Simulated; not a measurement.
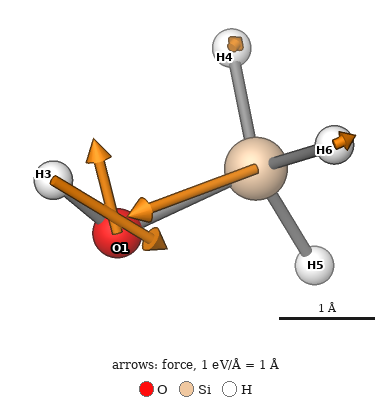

Starting geometry of SiH4O with the computed forces as orange arrows. A ball-and-stick model, seen at a tilt.

It is one of the separated products of a reaction.

Method: RKS PBE0-D4/def2-TZVP. (force threshold 0.005 eV/Å; at most 200 steps)

**What follows when this structure is relaxed?**

It isn't relaxed: the largest force vector, on the Si atom, is 1.65 eV/Å. The final displacements follow the starting forces only in part (cosine between the two patterns 0.45). The atom that moves furthest after the best rigid fit is an H atom (0.089 Å). By element the largest moves are H 0.089 Å, O 0.076 Å, Si 0.049 Å. Among the contacts that change: O–Si 1.689 → 1.648 Å, H–O 0.989 → 0.958 Å, H–Si 1.482 → 1.489 Å. Among the angles between lasting bonds that change: O–Si–H 107.6° → 111.6°, H–Si–H 112.3° → 109.8°, Si–O–H 120.2° → 117.8°. The energy falls by 0.073 eV in 6 geometry steps. Largest force component: 1.3 eV/Å at the start, 0.0012 eV/Å at the end. The forces were under the threshold at step 4 (counted from 0), but the run went on from there.

Cost: the PBE0-D4/def2-TZVP relaxation behind this (6 atoms in its input) took 3.2 s (wall time) on 4 threads of AMD EPYC 7R13. The command was `dft run in.yaml --threads 4 --pin off --events-out ev --progress --plain --max-ram 63488MiB --backend cpu`. The host was shared, and the program was a development build.
